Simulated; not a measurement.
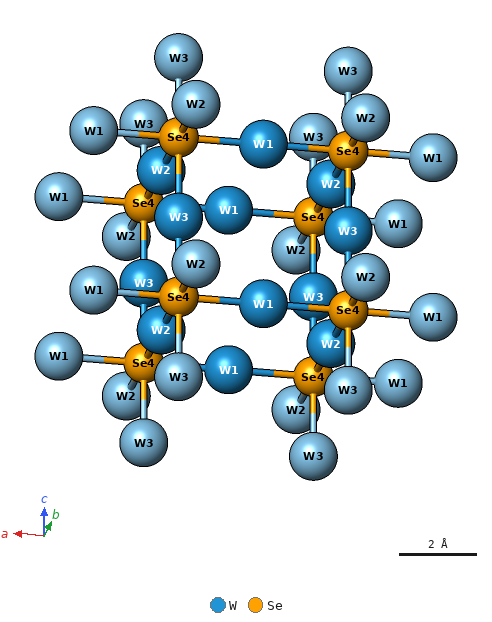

Fig. 1: The input geometry (ball-and-stick view of the cell of the calculation, seen at an oblique angle; neighbours outside the cell are drawn fainter; atoms are numbered from 1 in the order of the input). Near neighbours in the crystal (not all of them lie inside the picture): W has 2 Se at 2.27 Å; Se has 6 W at 2.27 Å.

**Single-point calculation, with input and output: W3Se**

The run: single-point calculation of W3Se (Pm-3m, 4 atoms in the cell). Method and program: DFT PBE, scalar-relativistic, plane waves, PAW, spin-polarised.

The structure was made by swapping elements on the sites of another compound; it need not be a known phase. It belongs to a series of runs on one base structure; here: ReO3 type (Pm-3m, No. 221). Figures and captions count atoms from 1; the log counts them from 0 in places.

Output
```
band count auto-derived: 39 (N_el = 58.0; filled up to band 29; 35 by the electrons, moments and atoms)
Engine: dft, x86_64-unknown-linux-gnu
Pseudopotentials: kind: paw
Pseudopotential: W, paw, valence charge 14, recommended cutoff 420 eV (normal), W.paw
Pseudopotential: Se, paw, valence charge 16, recommended cutoff 420 eV (normal), Se.paw
Functional definition: PBE
  parameter kappa = 0.804
  parameter beta = 0.06672455060314922
  exchange = pbe_x(kappa = kappa, mu = beta*pi^2/3)
  correlation = pbe_c(beta = beta)
Crystal: 4 atoms, lattice volume = 93.689 Å³
Basis set: ecut = 420 eV, 1839 PW (Γ), exchange–correlation on 64×64×64 points (8 copies of the dense FFT grid, shifted against one another)
Bands: 39, of which v1, the nominal top of the filled ones, is band 29 counted from 1 (28 counted from 0)
Symmetry: 48 space group operations
Space group: Pm-3m (ITA 221), of the structure as read, at distance tolerance 4.5e-5 Å
k-points: 10 of 64
Non-local potential: W, projectors of the file, l = 0: 3, l = 1: 2, l = 2: 2, l = 3: 1
Non-local potential: Se, projectors of the file, l = 0: 2, l = 1: 2, l = 2: 3, l = 3: 1
PAW form: soft (Blöchl's): semilocal exchange-correlation on the pseudo side does not see the compensation charge
PAW one-centre angular grid: W, 590 points (default); XC on 64 Gauss nodes
PAW one-centre angular grid: Se, 590 points (default); XC on 64 Gauss nodes
Initial density: superposition of atomic densities (chi_scale 0.1, normalization cell, long waves kept (reshape's long-wave potential 0.00 eV rms))
Initial wavefunctions: pseudopotential atomic-orbital guess
Functional: x = pbe(κ = 0.804, μ = 0.2195149727645171), c = pbe(β = 0.06672455060314922)
iter 1 solved again at ethr=1.67e-3 eV; its pass at ethr=3.10e-3 eV (dr2=9.71e-1 eV) is discarded
SCF iter   1: F=—  HF=-36607.999074 eV  |F-HF|=—  |Δ(HF+E_count)|=         —  Δρ=5.69e-2 (↑5.19e-2 ↓5.69e-2)  dr2=4.18e-1  dr2_m=2.43e0  M=6.602 μB ∫|m|=6.602 μB  ethr=1.67e-3  ⟨swp⟩=1.1  Hψ=2102  notcnv=0
Mixer restart at iter 1: flushing history
SCF iter   2: F=—  HF=-36611.623773 eV  |F-HF|=—  |Δ(HF+E_count)|=         —  Δρ=4.06e-2 (↑4.06e-2 ↓2.96e-2)  dr2=9.84e-1  dr2_m=7.90e-1  M=2.809 μB ∫|m|=2.881 μB  β_m=0.30  ethr=7.20e-4  ⟨swp⟩=3.5  Hψ=1655  notcnv=0  defer=13
preconditioner: auto → Kerker (q_TF=auto, 2.519 Å⁻¹)  [metal: Δε(μ)=0.017 eV  Ē_g=7.182 eV  σ=0.100 eV  W_gap=0.10  n_scr=26 (ndim 8)  ℏωp=18.8 eV  f_vac=0.050  D(μ)=4.80/eV (n_scr^D=32)]
spin=Collinear: Kerker preconditioning applied to the charge; magnetization (m = ρ↑ − ρ↓) channel mixes plain (no charge-response kernel on spin).
SCF iter   3: F=—  HF=-36611.818483 eV  |F-HF|=—  |Δ(HF+E_count)|=   1.95e-1  Δρ=3.12e-2 (↑3.12e-2 ↓2.29e-2)  dr2=5.43e-1  dr2_m=4.74e-1  M=2.522 μB ∫|m|=2.581 μB  β_m=0.65  ethr=7.20e-4  ⟨swp⟩=2.0  Hψ=1056  notcnv=0  defer=32
SCF iter   4: F=—  HF=-36612.291595 eV  |F-HF|=—  |Δ(HF+E_count)|=   4.73e-1  Δρ=7.94e-3 (↑7.94e-3 ↓6.84e-3)  dr2=3.14e-2  dr2_m=3.46e-2  M=1.077 μB ∫|m|=1.115 μB  β_m=0.78  ethr=7.20e-4  ⟨swp⟩=2.6  Hψ=1457  notcnv=0  defer=36
SCF iter   5: F=—  HF=-36612.329323 eV  |F-HF|=—  |Δ(HF+E_count)|=   3.77e-2  Δρ=4.80e-3 (↑4.80e-3 ↓4.48e-3)  dr2=2.07e-3  dr2_m=1.76e-2  M=0.702 μB ∫|m|=0.734 μB  β_m=0.89  ethr=5.42e-5  ⟨swp⟩=2.9  Hψ=1453  notcnv=0  defer=39
SCF iter   6: F=—  HF=-36612.366583 eV  |F-HF|=—  |Δ(HF+E_count)|=   3.73e-2  Δρ=1.79e-3 (↑1.71e-3 ↓1.79e-3)  dr2=1.93e-3  dr2_m=2.10e-3  M=0.216 μB ∫|m|=0.232 μB  β_m=0.95  ethr=3.57e-6  ⟨swp⟩=3.0  Hψ=1462  notcnv=0  defer=39
SCF iter   7: F=—  HF=-36612.369047 eV  |F-HF|=—  |Δ(HF+E_count)|=   2.46e-3  Δρ=9.08e-4 (↑9.08e-4 ↓8.97e-4)  dr2=1.57e-4  dr2_m=6.49e-4  M=0.130 μB ∫|m|=0.138 μB  β_m=0.97  ethr=3.32e-6  ⟨swp⟩=2.0  Hψ=1293  notcnv=0  defer=43
SCF iter   8: F=—  HF=-36612.370468 eV  |F-HF|=—  |Δ(HF+E_count)|=   1.42e-3  Δρ=4.00e-4 (↑4.00e-4 ↓1.46e-4)  dr2=1.25e-4  dr2_m=1.72e-5  M=-0.002 μB ∫|m|=0.006 μB  β_m=0.99  ethr=2.71e-7  ⟨swp⟩=3.0  Hψ=1525  notcnv=0  defer=43
Mixer restart at iter 8: flushing history
SCF iter   9: F=—  HF=-36612.370482 eV  |F-HF|=—  |Δ(HF+E_count)|=         —  Δρ=5.84e-5 (↑5.84e-5 ↓5.84e-5)  dr2=1.19e-5  dr2_m=0.00e0  M=0.000 μB ∫|m|=0.000 μB  β_m=0.99  ethr=2.16e-7  ⟨swp⟩=4.4  Hψ=957  notcnv=0  defer=15
SCF iter  10: F=—  HF=-36612.370442 eV  |F-HF|=—  |Δ(HF+E_count)|=   4.02e-5  Δρ=1.97e-5 (↑1.97e-5 ↓1.97e-5)  dr2=3.13e-6  dr2_m=0.00e0  M=0.000 μB ∫|m|=0.000 μB  β_m=0.99  ethr=2.05e-8  ⟨swp⟩=2.0  Hψ=676  notcnv=0  defer=15
SCF iter  11: F=—  HF=-36612.370444 eV  |F-HF|=—  |Δ(HF+E_count)|=   1.45e-6  Δρ=1.11e-5 (↑1.11e-5 ↓1.11e-5)  dr2=1.25e-6  dr2_m=0.00e0  M=0.000 μB ∫|m|=0.000 μB  β_m=0.95  ethr=5.40e-9  ⟨swp⟩=2.0  Hψ=581  notcnv=0  defer=15
SCF iter  12: F=—  HF=-36612.370444 eV  |F-HF|=—  |Δ(HF+E_count)|=   4.52e-7  Δρ=5.84e-6 (↑5.84e-6 ↓5.84e-6)  dr2=4.14e-7  dr2_m=0.00e0  M=0.000 μB ∫|m|=0.000 μB  β_m=0.97  ethr=2.15e-9  ⟨swp⟩=2.0  Hψ=616  notcnv=0  defer=15
SCF iter  13: F=-36612.370444 eV  HF=-36612.370444 eV  |F-HF|=2.06e-8  |Δ(HF+E_count)|=   2.88e-7  Δρ=1.97e-6 (↑1.97e-6 ↓1.97e-6)  dr2=3.27e-8  dr2_m=0.00e0  M=0.000 μB ∫|m|=0.000 μB  ethr=1.72e-10  ⟨swp⟩=8.2  Hψ=1685  notcnv=0
SCF 1 converged in 13 iterations: F = -36612.370444 eV  dr2 = 3.27e-8
  greatest PAW one-centre occupation: 1.000 electrons in one spin orbital (limit 2), on the Se atom at site 3 (counted from 0), in its partial waves of l = 2
```

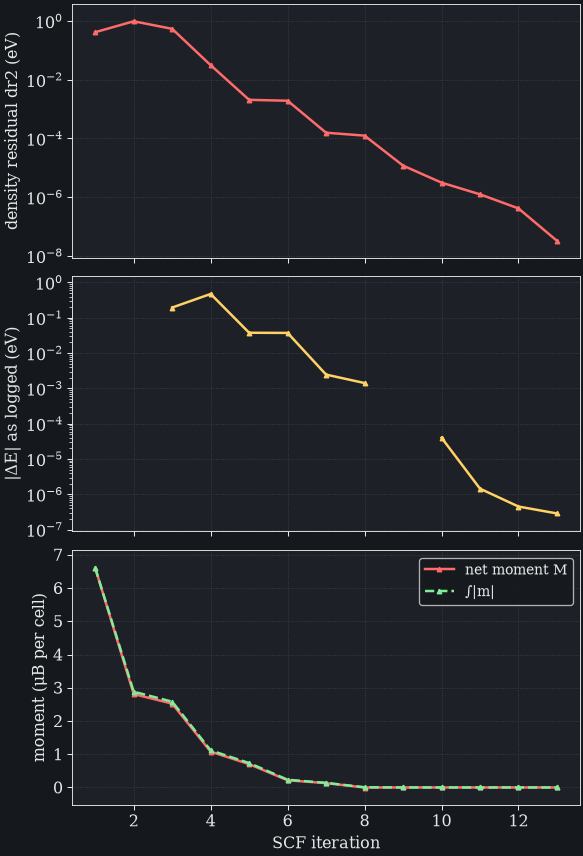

Fig. 2: Convergence of the self-consistent field: density residual dr2, size of the energy change and magnetic moment against the SCF iteration. The residual comes down, with one marked jump up, by a factor of about 2.5, at step 2. The net moment goes from 6.6 to 0.0 μB per cell, and ∫|m| falls to zero.

```
SCF converged after 13 iterations
Magnetization: 0.0000 μB (29.0000 up, 29.0000 down)
Absolute magnetization: 0.0000 μB (∫|ρ↑−ρ↓|)
Spin contamination: 0.0000 ħ² per cell (⟨S²⟩ above its minimum at these occupations)
Per-site moments (μB) at R_I (Å): [(0.0, 0.9367480699706251), (0.0, 0.9367480699706251), (0.0, 0.9367480699706251), (0.0, 0.9367480699706251)]
Free energy (F): -36612.370444 eV
Harris-Foulkes:  -36612.370444 eV  (|F-HF|=2.06e-8)
Internal energy: -36612.343468 eV  (E = F + TS)
E sigma→0 (E₀):  -36612.356956 eV
Entropy (-TS):   -0.026976 eV (-6.744 meV/atom)
Fermi energy:    12.495986 eV
--- Per-component energies (eV) ---
  E_band       = -1003.225665
  E_kinetic    = 1471.444946
  E_local      = -6898.653096  (includes V_loc(G=0)·N_el)
  E_nonlocal   = -585.337130
  E_hartree    = 2989.178351
  E_xc         = -900.097641
  E_vxc        = -808.198632  (∫ρ·V_xc dr)
  E_paw        = -27602.410274  (= ΣΔE_a)
  E_vpaw       = -160.828888  (= ΣTr[D̂ρ^β])
  E_aug_tail   = -0.000769  (compensation charges beyond the density's cutoff)
  E_ewald      = -5086.467857
  E_smearing   = -0.026976  (= −TS)
  E_closure    = 0.000000  (closes the sum)
  Σ components = -36612.370444   (vs F -36612.370444, Δ=0.00e0)
--- Forces (eV/Å), atoms counted from 1 ---
  atom   1  W      0.00000000    -0.00000000    -0.00000000
  atom   2  W      0.00000000     0.00000000     0.00000000
  atom   3  W      0.00000000     0.00000000    -0.00000000
  atom   4  Se    -0.00000000    -0.00000000    -0.00000000
  max |Σ_I F_I| component: 3.85e-29 eV/Å
--- Stress (GPa, compression-positive) ---
        8.002400      -0.000000       0.000000
       -0.000000       8.002400       0.000000
        0.000000       0.000000       8.002400
  P = ⅓ Tr σ = 8.0024 GPa (80.024 kbar)
--- Band table (eV; the first three rows and the last of 20) ---
  k-point 0 ↑: bands = ["-61.5335", "-61.5102", "-61.5102", "-37.0537", "-37.0537", "-36.9954", "-36.9954", "-36.9954", "-26.0936", "-26.0936", "-26.0936", "-25.6863", "-25.6863", "-25.6863", "-25.6737", "-25.6737", "-25.6737", "-4.9838", "7.9335", "7.9335", "7.9335", "8.1873", "9.0617", "9.0617", "9.0617", "10.3761", "10.3761", "12.2390", "12.2390", "13.4930", "13.4930", "13.4930", "15.3823", "15.3823", "15.3823", "15.4538", "18.1512", "18.1512", "18.1512"]
  k-point 1 ↑: bands = ["-61.5304", "-61.5130", "-61.5102", "-37.0604", "-37.0537", "-36.9955", "-36.9955", "-36.9954", "-26.0823", "-26.0823", "-26.0659", "-25.6980", "-25.6930", "-25.6930", "-25.6873", "-25.6780", "-25.6780", "-4.6130", "5.7175", "7.3557", "7.3557", "8.7285", "9.1541", "9.8699", "9.8699", "10.5335", "10.9043", "12.2582", "13.0078", "13.2413", "13.4211", "13.4211", "14.7073", "14.9620", "14.9620", "15.3836", "16.8131", "17.9163", "18.9970"]
  k-point 2 ↑: bands = ["-61.5257", "-61.5176", "-61.5102", "-37.0672", "-37.0537", "-36.9957", "-36.9957", "-36.9954", "-26.0702", "-26.0702", "-26.0340", "-25.7264", "-25.7032", "-25.7032", "-25.6883", "-25.6795", "-25.6795", "-4.1756", "4.2115", "7.0219", "7.0219", "9.2552", "9.5710", "10.2890", "10.4481", "10.4481", "11.8866", "12.2108", "12.4297", "12.9904", "13.4422", "13.4422", "13.5037", "14.5152", "14.5152", "15.3850", "17.1288", "17.6846", "19.1724"]
  k-point 9 ↓: bands = ["-61.5175", "-61.5175", "-61.5175", "-37.0737", "-37.0737", "-36.9959", "-36.9959", "-36.9959", "-26.3876", "-25.8485", "-25.8485", "-25.8018", "-25.8018", "-25.8018", "-25.6066", "-25.6066", "-25.6066", "-2.2799", "3.4929", "3.4929", "3.4929", "10.3296", "11.4768", "11.4768", "11.4768", "11.6426", "11.6426", "11.6426", "13.4112", "13.4112", "13.4112", "14.1487", "14.1487", "15.1415", "15.1415", "15.1415", "16.5874", "16.5874", "16.5874"]
--- Löwdin populations: 4 sites ---
  site symbol       q [e]    m [muB]
     0      W     13.9615     0.0000
     1      W     13.9615     0.0000
     2      W     13.9615     0.0000
     3     Se     15.5177     0.0000
  spilling = 0.010305 (of n_electrons = 58.000000)
```

File populations.tsv
```
# site	symbol	l	j	q_up	q_dn
# orbitals = lowdin
# n_electrons = 58.000000
# spilling = 0.010305
0	W	0_5S	-	0.988307	0.988307
0	W	0_6S	-	0.414760	0.414760
0	W	1_5P	-	2.995438	2.995438
0	W	2_5D	-	2.582257	2.582257
1	W	0_5S	-	0.988307	0.988307
1	W	0_6S	-	0.414760	0.414760
1	W	1_5P	-	2.995438	2.995438
1	W	2_5D	-	2.582257	2.582257
2	W	0_5S	-	0.988307	0.988307
2	W	0_6S	-	0.414760	0.414760
2	W	1_5P	-	2.995438	2.995438
2	W	2_5D	-	2.582257	2.582257
3	Se	0_4S	-	0.732718	0.732718
3	Se	1_4P	-	2.026537	2.026537
3	Se	2_3D	-	4.999601	4.999601
```

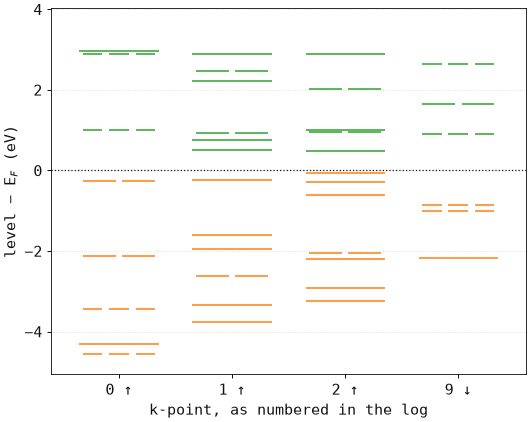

Fig. 3: Kohn–Sham levels near the Fermi level (dotted) at the few k-points that the log prints; levels within 0.02 eV of each other stand side by side. The system is metallic on the full mesh.

This output came from the following input.

Input
```yaml
crystal:
  lattice:
    - [4.5418088241, 0.0, 0.0]
    - [0.0, 4.5418088241, 0.0]
    - [0.0, 0.0, 4.5418088241]
  atoms:
    - { symbol: W, position: [0.5, 0.0, 0.0] }
    - { symbol: W, position: [0.0, 0.5, 0.0] }
    - { symbol: W, position: [0.0, 0.0, 0.5] }
    - { symbol: Se, position: [0.0, 0.0, 0.0] }
basis:
  ecutwfc: 420
kpoints:
  mp_grid: { grid: [4, 4, 4] }
hamiltonian:
  xc: pbe
scf:
  occupations: { method: gaussian, width: 0.1 }
  lower_state_search: "off"
output:
  forces: true
  stress: true
  eigenvalues: true
  populations: true
magnetization:
  spin_polarized: true
```

Launched with:
```bash
dft run input.yaml --threads 1 --pin off --max-ram 2560MiB --backend cpu --events-out ev --progress --plain --runs-dir out
```

Key numbers

- outcome: converged
- space group (tolerance 0.01 Å): Pm-3m (221)
- electrons treated: 58
- free energy: −36612.3704 eV
- Fermi energy: 12.496 eV
- gap on the k-point mesh: none (metallic)
- net moment of the cell: 0.00 μB
- integrated absolute moment: 0.00 μB
- pressure: 8.00 GPa
- largest force (length of the vector): under 0.001 eV/Å
- hardware: 1 thread of Intel Xeon (Sapphire Rapids), 176 GiB of memory available, shared host
- wall time: 5.1 s
- peak memory: 0.41 GiB

Notes

Warnings of the run: spin is on but no starting moments are given; the state was not tested for a lower one. Spin–orbit coupling is left out, which matters for W. The cell is under a pressure of 8.0 GPa at this level, so it is not at its equilibrium volume.
